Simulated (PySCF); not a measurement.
**C7H11ClSi2: density, localisation and related maps**

Input

```
{"job": {"kind": "nmr", "xc": "PBE0", "basis": "pcSseg-1"}, "charge": 0, "multiplicity": 1}
Cl     2.829981     3.052929    -0.524177
C      2.023266     1.523744    -0.258522
C      0.847733     1.498190     0.351662
Si    -0.090724    -0.096103     0.689985
C     -1.768220    -0.024355    -0.175960
C     -2.925325     0.675657     0.481378
C     -2.930858    -0.810766     0.362571
C      0.879818    -1.580762     0.056287
C      2.061465    -1.516697    -0.554168
Si     3.012176     0.060554    -0.928576
H      0.395481     2.427471     0.678314
H     -0.292185    -0.235928     2.145419
H     -1.737200     0.062224    -1.256800
H     -3.601510     1.245156    -0.139013
H     -2.774331     1.106164     1.459626
H     -3.611685    -1.269275    -0.339365
H     -2.782931    -1.392736     1.259579
H      0.428406    -2.556270     0.211322
H      2.533600    -2.440576    -0.875155
H      4.322747     0.048241    -0.267171
H      3.171375     0.240080    -2.377707
```

Command:

```sh
OMP_NUM_THREADS=1 python probes_run.py task.json out
```

Geometry: GFN2-xTB.

Level of theory: PBE0/pcSseg-1, SCF density, gas phase, non-relativistic in PySCF 2.14.0.

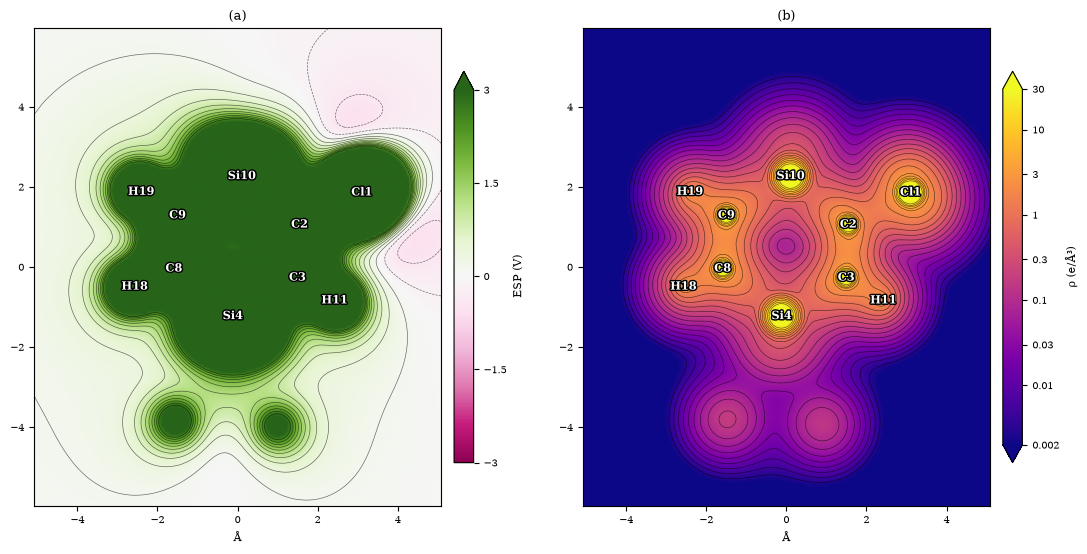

Figure 1. (a) electrostatic potential; (b) total electron density on the plane of atoms Cl1, C2 and Si10.

> What do the fields say about this system?

The section cuts through Cl, C, Si and H sites. C–C (1.32 Å): the density is about 2.3 e/Å³ at the midpoint. C–Cl (1.75 Å): ρ is about 1.4 e/Å³ halfway. C–Si (1.88 Å): ρ is about 0.95 e/Å³ halfway. C–H (1.08 Å): ρ is about 2 e/Å³ halfway. In this plane, outside the dense part of the molecule, the potential is most negative (−0.6 V) near Cl1.

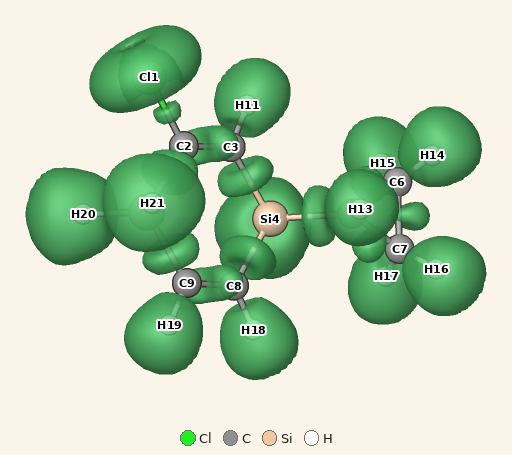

Figure 2. Isosurface of the electron localisation function at 0.8 (green), seen at a tilt. Only the valence region is drawn (cores and ρ < 0.01 e/Å³ removed).

> Identify the bonds, lone pairs and shells in this picture.

At this value the surface marks out five regions between bonded C–C atoms (shared pairs), one region between bonded C–Cl atoms (shared pairs), five regions between bonded C–Si atoms (shared pairs), eleven regions around hydrogen nuclei and one ring or bowl of non-bonding electrons around Cl.


C–C (1.32 Å): the ELF peaks at about 0.90 between the atoms; a short, multiple covalent bond. C–Cl (1.75 Å): the ELF peaks at about 0.90 between the atoms: a covalent bond.

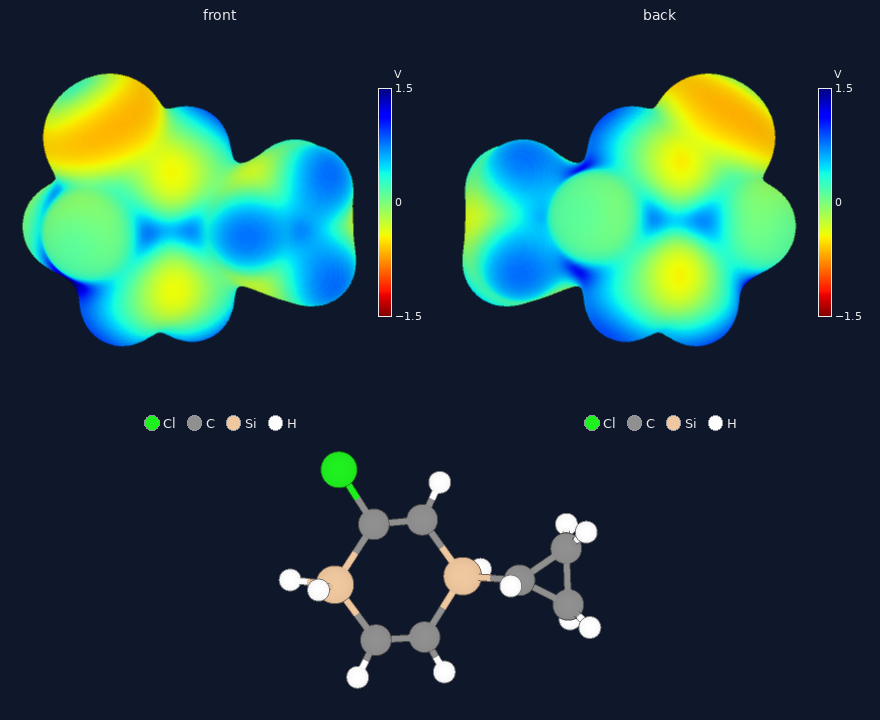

Figure 3. The molecular electrostatic potential painted on the density surface at 0.002 e/bohr³, seen from the front and from behind; the colour scale runs from red (negative) to blue (positive). The bare structure is drawn below in the same view.

> Which sites attract a positive test charge, and which a negative one?

A positive charge is drawn to the negative regions and a negative charge to the positive ones. The most negative region (about −0.7 V, or −16 kcal/mol for a unit charge) lies over Cl1, the most positive (about +1.3 V, or +30 kcal/mol for a unit charge) over Si10. Cl1 shows a σ-hole: about +0.2 V at the tip opposite its bond, against about −0.6 V, or −14 kcal/mol for a unit charge on its flanks.

> How polar is the molecule by this calculation?

Its dipole moment is 2.34 D.

Timing: the PBE0/pcSseg-1 NMR shielding run behind this (21 atoms in its input) took 80 s of wall time on one thread of Arm Neoverse V2, with a peak memory of 1.1 GiB. The host was shared with other jobs.
